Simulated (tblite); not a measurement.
# C4H4O (buta-1,3-dien-1-one): IPEA1-xTB

What is the energy change on altering one bond length of C4H4O (buta-1,3-dien-1-one) at IPEA1-xTB? The job is set up through a Python script.

Program for the calculation: tblite 0.8.0.

18 further runs of the same task are left out: 18 set aside as unsound or not needed.

## 1. The system as given

C4H4O has 9 atoms, charge 0, and is taken as a singlet. As SMILES, `C=CC=C=O`. The shape is that of a GFN2-xTB optimisation. This is one conformer, not always the lowest.

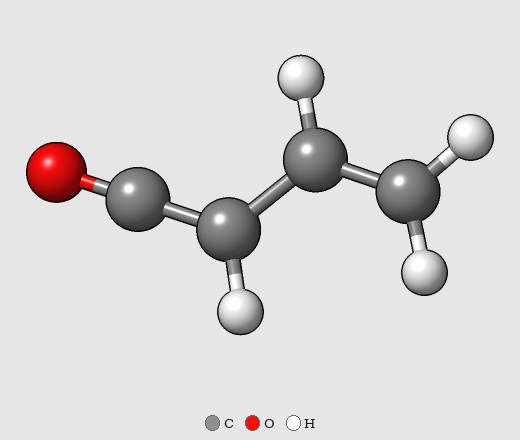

Viewed from a chosen angle; carbon grey, oxygen red, hydrogen white.

## 2. Energy and forces at IPEA1-xTB

The input, molecule.xyz:

```xyz
9

C     -0.200410     1.601080     0.233630
C      0.375110     0.405980     0.180770
C     -0.316260    -0.799350    -0.237100
C      0.236550    -1.974950    -0.288240
O      0.732010    -3.025200    -0.337480
H     -1.232520     1.749890    -0.035250
H      0.345980     2.471970     0.548390
H      1.413500     0.282500     0.455210
H     -1.353950    -0.711910    -0.519920
```

The input, calc.py:

```python
import json
import numpy as np
from tblite.interface import Calculator
from tblite.interface import symbols_to_numbers

symbols = list(map(str, np.loadtxt("molecule.xyz", skiprows=2, usecols=0, dtype=str, ndmin=1)))
numbers = np.array(symbols_to_numbers(symbols))
positions = np.loadtxt("molecule.xyz", skiprows=2, usecols=(1, 2, 3), ndmin=2) / 0.529177210903

calc = Calculator("IPEA1-xTB", numbers, positions, charge=0, uhf=0)
calc.set("verbosity", 0)
calc.set("accuracy", 0.1)
calc.add("spin-polarization", 1.0)
sp = calc.singlepoint()

print(f"E(total): {sp.get('energy') * 627.5095:.8f} kcal/mol")
eps = np.atleast_2d(sp.get("orbital-energies")) * 27.211386
occ = np.atleast_2d(sp.get("orbital-occupations"))
filled = occ.sum(axis=0) if eps.shape[0] == 1 else occ[0]
homo = np.nonzero(filled > 0.5)[0].max()
print(f"HOMO {eps[0, homo]:.4f} eV")
if homo + 1 < eps.shape[1]:
    print(f"LUMO {eps[0, homo + 1]:.4f} eV, gap {eps[0, homo + 1] - eps[0, homo]:.4f} eV")
mu = sp.get("dipole") * 2.541746
print(f"dipole: {np.linalg.norm(mu):.4f} D, components " + " ".join(f"{c:.4f}" for c in mu))
q = sp.get("charges")
g = sp.get("gradient")
print("atom     charge      dE/dx        dE/dy        dE/dz   (Eh/bohr)")
for i, s in enumerate(symbols):
    print(f"{s:<2}{i + 1:<3} {q[i]:9.4f} {g[i, 0]:12.7f} {g[i, 1]:12.7f} {g[i, 2]:12.7f}")
print(f"gradient norm {np.linalg.norm(g):.6f} Eh/bohr")
out = {k: np.asarray(sp.get(k)).tolist() for k in ("energy", "gradient", "charges", "dipole", "orbital-energies", "orbital-occupations")}
out.update(symbols=symbols, positions=(positions * 0.529177210903).tolist())
json.dump(out, open("results.json", "w"))
```

On the command line:

```bash
$ python calc.py
```

Log:

```text
E(total): -10359.50977123 kcal/mol
HOMO -10.4443 eV
LUMO -7.0532 eV, gap 3.3911 eV
dipole: 1.3349 D, components -0.8310 1.0436 -0.0478
atom     charge      dE/dx        dE/dy        dE/dz   (Eh/bohr)
C 1     -0.0796    0.0001835    0.0010583    0.0003128
C 2     -0.0277    0.0012161    0.0063747    0.0015211
C 3     -0.0745   -0.0011473   -0.0070630   -0.0017109
C 4      0.1889   -0.0077665    0.0162574    0.0010241
O 5     -0.1931    0.0053748   -0.0106303   -0.0005495
H 6      0.0304    0.0042611   -0.0025307    0.0007250
H 7      0.0292   -0.0015316   -0.0055022   -0.0014427
H 8      0.0481   -0.0034385    0.0009099   -0.0008710
H 9      0.0784    0.0028484    0.0011259    0.0009911
gradient norm 0.025519 Eh/bohr
```

Wall time 0.97 s (1 thread of Intel Xeon at 2.50GHz (Skylake/Cascade Lake), shared host).

## 3. The distorted shape at the same level

The input, xtb_job.py:

```python
import json
import numpy as np
from tblite.interface import Calculator

symbols = ["C", "C", "C", "C", "O", "H", "H", "H", "H"]
numbers = np.array([6, 6, 6, 6, 8, 1, 1, 1, 1])
positions = np.array([  # bohr
    [-0.967483, 3.095615, 0.285891],
    [0.120092, 0.837203, 0.186000],
    [-1.186408, -1.440540, -0.603660],
    [-0.141748, -3.662102, -0.700300],
    [0.794535, -5.646787, -0.793350],
    [-2.917888, 3.376825, -0.222219],
    [0.065044, 4.741359, 0.880701],
    [2.671128, 0.533848, 0.860222],
    [-3.147358, -1.275302, -1.138112],
])

calculator = Calculator("IPEA1-xTB", numbers, positions, charge=0, uhf=0)
calculator.set("verbosity", 0)
calculator.set("accuracy", 0.1)
calculator.add("spin-polarization", 1.0)
wfn = calculator.singlepoint()

print(f"Total energy: {wfn.get('energy'):.8f} Eh")
eps = np.atleast_2d(wfn.get("orbital-energies")) * 27.211386
occ = np.atleast_2d(wfn.get("orbital-occupations"))
filled = occ.sum(axis=0) if eps.shape[0] == 1 else occ[0]
homo = np.nonzero(filled > 0.5)[0].max()
print(f"HOMO {eps[0, homo]:.4f} eV")
if homo + 1 < eps.shape[1]:
    print(f"LUMO {eps[0, homo + 1]:.4f} eV, gap {eps[0, homo + 1] - eps[0, homo]:.4f} eV")
mu = wfn.get("dipole") * 2.541746
print(f"|mu|: {np.linalg.norm(mu):.4f} D, components " + " ".join(f"{c:.4f}" for c in mu))
q = wfn.get("charges")
g = wfn.get("gradient")
print("atom     charge      dE/dx        dE/dy        dE/dz   (Eh/bohr)")
for i, s in enumerate(symbols):
    print(f"{s:<2}{i + 1:<3} {q[i]:9.4f} {g[i, 0]:12.7f} {g[i, 1]:12.7f} {g[i, 2]:12.7f}")
print(f"gradient norm {np.linalg.norm(g):.6f} Eh/bohr")
out = {k: np.asarray(wfn.get(k)).tolist() for k in ("energy", "gradient", "charges", "dipole", "orbital-energies", "orbital-occupations")}
out.update(symbols=symbols, positions=(positions * 0.529177210903).tolist())
json.dump(out, open("results.json", "w"))
```

On the command line:

```bash
$ python xtb_job.py
```

Log:

```text
Total energy: -16.45873170 Eh
HOMO -10.4698 eV
LUMO -7.0080 eV, gap 3.4618 eV
|mu|: 1.6148 D, components -1.2110 1.0570 -0.1540
atom     charge      dE/dx        dE/dy        dE/dz   (Eh/bohr)
C 1     -0.0774   -0.0156146    0.0060024   -0.0033100
C 2     -0.0157   -0.0991165    0.0188453   -0.0249005
C 3     -0.0741   -0.0122156   -0.0099568   -0.0054115
C 4      0.1878   -0.0092281    0.0192780    0.0011491
O 5     -0.1920    0.0061966   -0.0124713   -0.0006487
H 6      0.0395    0.0043066   -0.0005823    0.0010905
H 7      0.0247   -0.0006367   -0.0059763   -0.0012720
H 8      0.0255    0.1236956   -0.0146562    0.0326653
H 9      0.0816    0.0026128   -0.0004828    0.0006379
gradient norm 0.169316 Eh/bohr
```

Run time: 1.1 s. Hardware: 1 thread of Intel Xeon at 2.50GHz (Skylake/Cascade Lake), shared host.

## 4. What came out

Level: IPEA1-xTB.

| quantity | value |
| --- | --- |
| first shape: total energy | -16.50893 Eh |
| first shape: dipole moment | 1.33 D |
| first shape: HOMO energy | -10.44 eV |
| first shape: LUMO energy | -7.05 eV |
| first shape: HOMO–LUMO gap | 3.39 eV |
| first shape: largest force on an atom | 0.928 eV/Å |
| distorted shape: total energy | -16.45873 Eh |
| distorted shape: dipole moment | 1.61 D |
| distorted shape: HOMO energy | -10.47 eV |
| distorted shape: LUMO energy | -7.01 eV |
| distorted shape: HOMO–LUMO gap | 3.46 eV |
| distorted shape: largest force on an atom | 6.622 eV/Å |
| energy change with the C2–H8 bond stretched from 1.081 to 1.405 Å | 1.366 eV |

What this shows: With the C2–H8 bond stretched from 1.081 to 1.405 Å the energy rises by 1.37 eV (132 kJ/mol). The first shape isn't relaxed at this level, so the change isn't measured from a minimum. The largest force (first shape) is 0.93 eV/Å: the shape isn't a stationary point for this species at this level. Mulliken charges (first shape) run from -0.19 on O5 to +0.19 on C4. Mulliken charges (distorted shape) run from -0.19 on O5 to +0.19 on C4.
